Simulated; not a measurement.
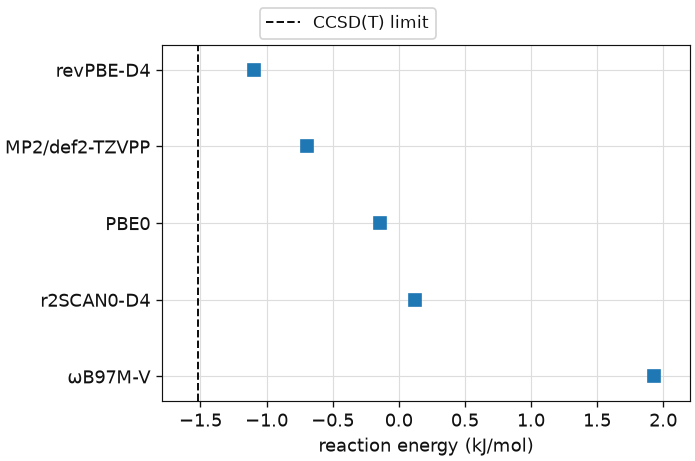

Electronic reaction energy of GeH₃OBr ([OH][GeH2][Br]) + HI (I) → GeH₃OI ([OH][GeH2][I]) + HBr (Br) (SMILES in brackets) at several levels (functionals in def2-TZVPP unless a basis is named), isolated molecules at PBE0-D4 triple-zeta geometries, minima by their frequencies, no zero-point or thermal terms. The line is frozen-core CCSD(T) at the basis limit (MP2 extrapolated from triple and quadruple zeta, plus CCSD(T) less MP2 in a smaller set). No dispersion term is added to PBE0. The distance of MP2/def2-TZVPP to the limit includes basis error. Core potentials past Kr. The limit lies 4.6 kJ/mol from CCSD(T)/def2-TZVPP, so the line itself is uncertain by a part of that.

**What do zero-point energy and temperature add?**

Zero-point change 1.1 kJ/mol; at 298.15 K and 1 bar the CCSD(T) limit plus thermal terms gives an enthalpy of reaction of −0.1 and a free energy of −0.2 kJ/mol (harmonic PBE0-D4 modes, ideal gas).

**Give the values.**

| level | kJ/mol | less CCSD(T) limit |
| --- | --- | --- |
| revPBE-D4 | −1.1 | 0.4 |
| MP2/def2-TZVPP | −0.7 | 0.8 |
| PBE0 | −0.1 | 1.4 |
| r2SCAN0-D4 | 0.1 | 1.6 |
| ωB97M-V | 1.9 | 3.4 |
| CCSD(T) limit | −1.5 | 0.0 |

Note: no scalar relativity up to krypton; outer-core shells are correlated without core-valence functions, which makes the correlated values less sure; spin-orbit coupling is left out, and with I it can shift these values.
